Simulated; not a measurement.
Nudged elastic band of BHCl₃

The run: nudged elastic band of BHCl₃, multiplicity 2. Method and program: UKS revPBE/def2-SVP.

It belongs to a series of runs on one base structure; here: band between the two ends. Figures and captions count atoms from 1; the log counts them from 0 in places.

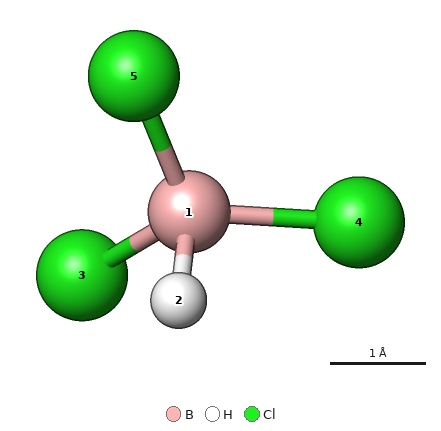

Fig. 1: The structure as given in the input (ball-and-stick view, seen at a tilt; atoms are numbered from 1 in the order of the input).

**Input file**
```yaml
crystal:
  periodic: [false, false, false]
  atoms:
    - { symbol: B, position_ang: [0.00174, -0.077153, 0.521127] }
    - { symbol: H, position_ang: [-0.026393, 1.196028, 0.799102] }
    - { symbol: Cl, position_ang: [1.563722, -0.149198, -0.411841] }
    - { symbol: Cl, position_ang: [-1.545478, -0.213783, -0.429167] }
    - { symbol: Cl, position_ang: [0.006407, -0.755893, 2.210779] }
magnetization:
  spin_polarized: true
  initial_magnetization: 1
basis:
  gaussian: { orbitals: def2-SVP }
hamiltonian:
  xc: revpbe
neb:
  order_check: false
  images: 9
  f_tol: 0.03
  max_iterations: 60
  final_atoms:
    - { symbol: B, position_ang: [0.00235598, 0.03301449, -0.00743909] }
    - { symbol: H, position_ang: [-0.00329813, -0.0462029, 1.30133548] }
    - { symbol: Cl, position_ang: [1.54971986, 0.11301445, -0.79068227] }
    - { symbol: Cl, position_ang: [-1.53816603, 0.04887311, -0.80790475] }
    - { symbol: Cl, position_ang: [-0.01061368, -0.14869815, 2.99469063] }
  initial_path:
    images:
      - { positions_ang: [[0.00174, -0.077153, 0.521127], [-0.026393, 1.196028, 0.799102], [1.563722, -0.149198, -0.411841], [-1.545478, -0.213783, -0.429167], [0.006407, -0.755893, 2.210779]] }
      - { positions_ang: [[0.00190338, -0.05747247, 0.41698678], [-0.02197198, 0.94969716, 0.92713879], [1.5744586, -0.10107164, -0.51344373], [-1.55707242, -0.16612036, -0.53089783], [0.00268041, -0.62503168, 2.39021599]] }
      - { positions_ang: [[0.00206675, -0.03779194, 0.31284656], [-0.01755096, 0.70336632, 1.05517558], [1.58519521, -0.05294528, -0.61504647], [-1.56866684, -0.11845773, -0.63262865], [-0.00104617, -0.49417037, 2.56965298]] }
      - { positions_ang: [[0.00223013, -0.01811141, 0.20870634], [-0.01312993, 0.45703547, 1.18321237], [1.59593181, -0.00481893, -0.7166492], [-1.58026125, -0.07079509, -0.73435948], [-0.00477276, -0.36330905, 2.74908997]] }
      - { positions_ang: [[0.00239351, 0.00156912, 0.10456611], [-0.00870891, 0.21070463, 1.31124917], [1.60666842, 0.04330743, -0.81825193], [-1.59185567, -0.02313245, -0.8360903], [-0.00849934, -0.23244773, 2.92852696]] }
      - { positions_ang: [[0.00255688, 0.02124966, 0.00042589], [-0.00428789, -0.03562621, 1.43928596], [1.61740502, 0.09143379, -0.91985467], [-1.60345009, 0.02453018, -0.93782113], [-0.01222593, -0.10158642, 3.10796395]] }
      - { positions_ang: [[0.0025167, 0.02360262, -0.0011471], [-0.00408994, -0.03774155, 1.41169586], [1.60386799, 0.09574992, -0.89402019], [-1.59039328, 0.02939877, -0.91183785], [-0.01190348, -0.11100876, 3.08530928]] }
      - { positions_ang: [[0.00247652, 0.02595559, -0.0027201], [-0.00389198, -0.03985689, 1.38410577], [1.59033096, 0.10006605, -0.86818571], [-1.57733647, 0.03426736, -0.88585458], [-0.01158103, -0.12043111, 3.06265462]] }
      - { positions_ang: [[0.00243634, 0.02830856, -0.0042931], [-0.00369403, -0.04197223, 1.35651567], [1.57679392, 0.10438219, -0.84235123], [-1.56427965, 0.03913594, -0.8598713], [-0.01125858, -0.12985346, 3.03999996]] }
      - { positions_ang: [[0.00239616, 0.03066152, -0.00586609], [-0.00349608, -0.04408756, 1.32892557], [1.56325689, 0.10869832, -0.81651675], [-1.55122284, 0.04400453, -0.83388803], [-0.01093613, -0.1392758, 3.01734529]] }
      - { positions_ang: [[0.00235598, 0.03301449, -0.00743909], [-0.00329813, -0.0462029, 1.30133548], [1.54971986, 0.11301445, -0.79068227], [-1.53816603, 0.04887311, -0.80790475], [-0.01061368, -0.14869815, 2.99469063]] }
```

Hardware: 2 threads of Intel Xeon (Sapphire Rapids), 32 GiB of memory available, shared host.

Launched with:
```bash
dft run input.yaml --threads 2 --pin off --max-ram 3072MiB --backend cpu --events-out ev --progress --plain --runs-dir out
```

**What the program printed**
```
Engine: dft, x86_64-unknown-linux-gnu
Functional definition: revPBE
  parameter kappa = 1.245
  parameter beta = 0.06672455060314922
  exchange = pbe_x(kappa = kappa, mu = beta*pi^2/3)
  correlation = pbe_c(beta = beta)
797 factors; their error is unknown
mean field evaluation 1: about -38241.3347 eV, gradient 1.3e1 eV
mean field evaluation 2: about -38239.3339 eV, gradient 2.2e1 eV
mean field evaluation 4: about -38242.4095 eV, gradient 3.3e-1 eV
mean field evaluation 8: about -38242.3690 eV, gradient 4.7e-2 eV
mean field evaluation 16: about -38242.3690 eV, gradient 2.8e-5 eV
mean field evaluation 32: about -38240.9777 eV, gradient 2.8e0 eV
mean field -38242.36897249 eV, -1405.3811381302 hartree, gradient 2.8e-5 eV, S^2 0.751975; 3 other end points of the search recorded, 0 dependent functions left out
the calculation of the forces begins
reference -38242.36900241 eV, -1405.3811392297 hartree; 29, 28 occupied and 44, 45 virtual orbitals, 797 factors
797 factors; their error is unknown
mean field evaluation 64: about -38241.5954 eV, gradient 2.5e0 eV
mean field -38241.64469577 eV, -1405.3545214517 hartree, gradient 2.5e-5 eV, S^2 0.752358; 2 other end points of the search recorded, 0 dependent functions left out
[... from here on the field's lines of each further geometry are left out, up to the last ...]
NEB iter   1: max|band force component| = 6.584e0 eV/Å  barrier→ = 1.4705 eV  barrier← = 0.7462 eV  Δτ_max = 0.2000 Å  (814 SCF iters)
NEB iter   2: max|band force component| = 2.730e0 eV/Å  barrier→ = 0.8597 eV  barrier← = 0.1355 eV  Δτ_max = 0.2000 Å  (300 SCF iters)
NEB iter   3: max|band force component| = 1.597e0 eV/Å  barrier→ = 0.8242 eV  barrier← = 0.0999 eV  Δτ_max = 0.2000 Å  (281 SCF iters)
NEB iter   4: max|band force component| = 1.314e0 eV/Å  barrier→ = 0.9389 eV  barrier← = 0.2146 eV  Δτ_max = 0.1992 Å  (284 SCF iters)
NEB iter   5: max|band force component| = 1.228e0 eV/Å  barrier→ = 0.8429 eV  barrier← = 0.1187 eV  Δτ_max = 0.1012 Å  (287 SCF iters)
NEB iter   6: max|band force component| = 5.055e-1 eV/Å  barrier→ = 0.7357 eV  barrier← = 0.0114 eV  Δτ_max = 0.0608 Å  (277 SCF iters)
NEB iter   7: max|band force component| = 5.948e-1 eV/Å  barrier→ = 0.7243 eV  barrier← = 0.0000 eV  Δτ_max = 0.0304 Å  (264 SCF iters)
NEB iter   8: max|band force component| = 5.857e-1 eV/Å  barrier→ = 0.7243 eV  barrier← = 0.0000 eV  Δτ_max = 0.0303 Å  (257 SCF iters)
NEB iter   9: max|band force component| = 4.327e-1 eV/Å  barrier→ = 0.7202 eV  barrier← = -0.0041 eV  CI = image 9  Δτ_max = 0.0304 Å  (251 SCF iters)
NEB iter  10: max|band force component| = 2.708e-1 eV/Å  barrier→ = 0.7212 eV  barrier← = -0.0031 eV  CI = image 9  Δτ_max = 0.0306 Å  (256 SCF iters)
NEB iter  11: max|band force component| = 1.575e-1 eV/Å  barrier→ = 0.7224 eV  barrier← = -0.0019 eV  CI = image 9  Δτ_max = 0.0183 Å  (257 SCF iters)
NEB iter  12: max|band force component| = 9.565e-2 eV/Å  barrier→ = 0.7229 eV  barrier← = -0.0014 eV  CI = image 9  Δτ_max = 0.0305 Å  (252 SCF iters)
NEB iter  13: max|band force component| = 1.071e-1 eV/Å  barrier→ = 0.7238 eV  barrier← = -0.0004 eV  CI = image 9  Δτ_max = 0.0152 Å  (256 SCF iters)
NEB iter  14: max|band force component| = 6.952e-2 eV/Å  barrier→ = 0.7237 eV  barrier← = -0.0006 eV  CI = image 9  Δτ_max = 0.0152 Å  (238 SCF iters)
NEB iter  15: max|band force component| = 5.188e-2 eV/Å  barrier→ = 0.7239 eV  barrier← = -0.0004 eV  CI = image 9  Δτ_max = 0.0092 Å  (238 SCF iters)
NEB iter  16: max|band force component| = 4.303e-2 eV/Å  barrier→ = 0.7240 eV  barrier← = -0.0003 eV  CI = image 9  Δτ_max = 0.0050 Å  (236 SCF iters)
the calculation of the forces begins
reference -38241.65177921 eV, -1405.3547817633 hartree; 29, 28 occupied and 44, 45 virtual orbitals, 797 factors
797 factors; their error is unknown
mean field -38241.64498224 eV, -1405.3545319795 hartree, gradient 1.3e-5 eV, S^2 0.752364; 3 other end points of the search recorded, 0 dependent functions left out
the calculation of the forces begins
reference -38241.64501420 eV, -1405.3545331538 hartree; 29, 28 occupied and 44, 45 virtual orbitals, 797 factors
NEB iter  17: max|band force component| = 2.210e-2 eV/Å  barrier→ = 0.7240 eV  barrier← = -0.0003 eV  CI = image 9  Δτ_max = 0.0000 Å  (741 SCF iters)
```

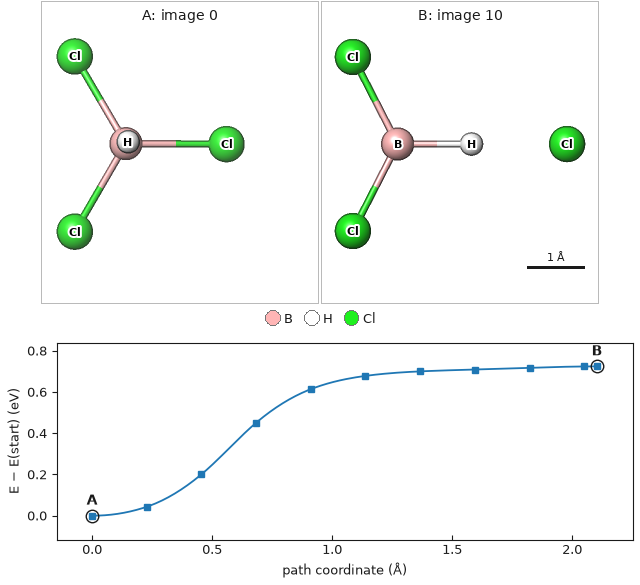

Fig. 2: Images of the last band (counted from 0; ball-and-stick, seen on its broad side) above the energy along the path; the line is a cubic interpolation that uses the forces. No image lies above both ends; the end is 0.724 eV above the start. The path is 2.10 Å long. The band converged in 17 iterations.

```
Total energy: -38241.64501420 eV, -1405.3545331538 hartree
Atom 0 at     0.002187     0.040851    -0.005208 Å, force     0.000303    -0.008662    -0.021176 eV/Å
Atom 1 at    -0.004215    -0.002147     1.305532 Å, force    -0.000295     0.014266    -0.000508 eV/Å
Atom 2 at     1.548725     0.094494    -0.792495 Å, force     0.001629     0.000413     0.007627 eV/Å
Atom 3 at    -1.536389     0.030406    -0.809683 Å, force    -0.001736     0.000344     0.007600 eV/Å
Atom 4 at    -0.010311    -0.163603     2.991855 Å, force     0.000099    -0.006362     0.006457 eV/Å
Dipole moment:     0.002334     0.041013    -0.569665 e Å
this run last wrote the band of iteration 17 to [file]
```

**The last band as extended XYZ (Å, eV, eV/Å)**
```
5
Properties=species:S:1:pos:R:3:forces:R:3 image=0 energy=-38242.36897
B     0.0017   -0.0772    0.5211   -0.0007   0.0137   0.0034
H    -0.0264    1.1960    0.7991    0.0005  -0.0207  -0.0045
Cl    1.5637   -0.1492   -0.4118    0.0013   0.0025  -0.0003
Cl   -1.5455   -0.2138   -0.4292   -0.0011   0.0025  -0.0004
Cl    0.0064   -0.7559    2.2108    0.0001   0.0021   0.0018
5
Properties=species:S:1:pos:R:3:forces:R:3 image=1 energy=-38242.32586
B     0.0018   -0.0638    0.4561    0.0003  -0.0535   0.1477
H    -0.0259    1.1285    0.9719   -0.0024   0.1769  -0.2270
Cl    1.5511   -0.1635   -0.4679    0.0097   0.0198   0.0917
Cl   -1.5316   -0.2276   -0.4851   -0.0115   0.0194   0.0916
Cl    0.0047   -0.6736    2.2150    0.0039  -0.1626  -0.1040
5
Properties=species:S:1:pos:R:3:forces:R:3 image=2 energy=-38242.16911
B     0.0015   -0.0307    0.3729    0.0027  -0.2542   0.4641
H    -0.0244    1.0179    1.1201   -0.0086   0.4922  -0.3032
Cl    1.5449   -0.1540   -0.5239   -0.0113  -0.0046   0.1938
Cl   -1.5253   -0.2178   -0.5410    0.0093  -0.0042   0.1939
Cl    0.0032   -0.6153    2.2619    0.0078  -0.2292  -0.5486
5
Properties=species:S:1:pos:R:3:forces:R:3 image=3 energy=-38241.91916
B     0.0009    0.0289    0.2695    0.0031  -0.2575   0.4096
H    -0.0224    0.9021    1.1961   -0.0096   0.5016  -0.1518
Cl    1.5473   -0.1426   -0.5685   -0.0137  -0.0382   0.1827
Cl   -1.5276   -0.2066   -0.5857    0.0132  -0.0376   0.1828
Cl    0.0018   -0.5818    2.3787    0.0070  -0.1684  -0.6233
5
Properties=species:S:1:pos:R:3:forces:R:3 image=4 energy=-38241.75561
B     0.0002    0.0880    0.1736    0.0007  -0.0716   0.1328
H    -0.0202    0.7853    1.2358   -0.0052   0.2633  -0.0467
Cl    1.5504   -0.1279   -0.6102   -0.0030  -0.0432   0.0990
Cl   -1.5309   -0.1919   -0.6274    0.0037  -0.0430   0.0990
Cl    0.0005   -0.5535    2.5181    0.0038  -0.1055  -0.2841
5
Properties=species:S:1:pos:R:3:forces:R:3 image=5 energy=-38241.69092
B    -0.0002    0.1242    0.1028   -0.0001  -0.0036   0.0287
H    -0.0176    0.6500    1.2659   -0.0020   0.1019  -0.0137
Cl    1.5513   -0.0953   -0.6587    0.0020  -0.0246   0.0366
Cl   -1.5326   -0.1594   -0.6760   -0.0014  -0.0247   0.0366
Cl   -0.0010   -0.5195    2.6560    0.0015  -0.0491  -0.0881
5
Properties=species:S:1:pos:R:3:forces:R:3 image=6 energy=-38241.66890
B     0.0001    0.1257    0.0556   -0.0001   0.0067  -0.0023
H    -0.0147    0.5082    1.2836   -0.0007   0.0324  -0.0023
Cl    1.5505   -0.0624   -0.7087    0.0061  -0.0107   0.0175
Cl   -1.5326   -0.1264   -0.7259   -0.0058  -0.0109   0.0175
Cl   -0.0033   -0.4451    2.7854    0.0005  -0.0175  -0.0304
5
Properties=species:S:1:pos:R:3:forces:R:3 image=7 energy=-38241.66002
B     0.0006    0.1073    0.0223   -0.0003   0.0074   0.0217
H    -0.0115    0.3487    1.3001   -0.0004   0.0217  -0.0115
Cl    1.5517   -0.0180   -0.7495   -0.0009  -0.0080   0.0008
Cl   -1.5352   -0.0821   -0.7668    0.0012  -0.0079   0.0008
Cl   -0.0057   -0.3559    2.8840    0.0003  -0.0132  -0.0118
5
Properties=species:S:1:pos:R:3:forces:R:3 image=8 energy=-38241.65175
B     0.0014    0.0752    0.0038   -0.0001   0.0075  -0.0132
H    -0.0080    0.1796    1.3052   -0.0007   0.0294   0.0149
Cl    1.5500    0.0360   -0.7807    0.0025  -0.0100   0.0049
Cl   -1.5354   -0.0281   -0.7978   -0.0021  -0.0101   0.0049
Cl   -0.0081   -0.2626    2.9594    0.0004  -0.0168  -0.0116
5
Properties=species:S:1:pos:R:3:forces:R:3 image=9 energy=-38241.64498
B     0.0022    0.0409   -0.0052    0.0003  -0.0087  -0.0212
H    -0.0042   -0.0021    1.3055   -0.0003   0.0143  -0.0005
Cl    1.5487    0.0945   -0.7925    0.0016   0.0004   0.0076
Cl   -1.5364    0.0304   -0.8097   -0.0017   0.0003   0.0076
Cl   -0.0103   -0.1636    2.9919    0.0001  -0.0064   0.0065
5
Properties=species:S:1:pos:R:3:forces:R:3 image=10 energy=-38241.64470
B     0.0024    0.0330   -0.0074    0.0002  -0.0001   0.0023
H    -0.0033   -0.0462    1.3013    0.0000  -0.0001   0.0017
Cl    1.5497    0.1130   -0.7907   -0.0058   0.0000  -0.0017
Cl   -1.5382    0.0489   -0.8079    0.0056   0.0002  -0.0018
Cl   -0.0106   -0.1487    2.9947    0.0000   0.0000  -0.0005
```

**Results in brief**

```json
{"quantity": "outcome", "value": "converged"}
{"quantity": "highest image above the start", "value": "0.724 eV"}
{"quantity": "highest image above the end", "value": "0.000 eV"}
{"quantity": "wall time", "value": "3 min (CPU time 5.7 min)"}
{"quantity": "peak memory", "value": "0.17 GiB"}
```

**Remarks**

Whether the highest image is a saddle point, and of what order, was not checked.
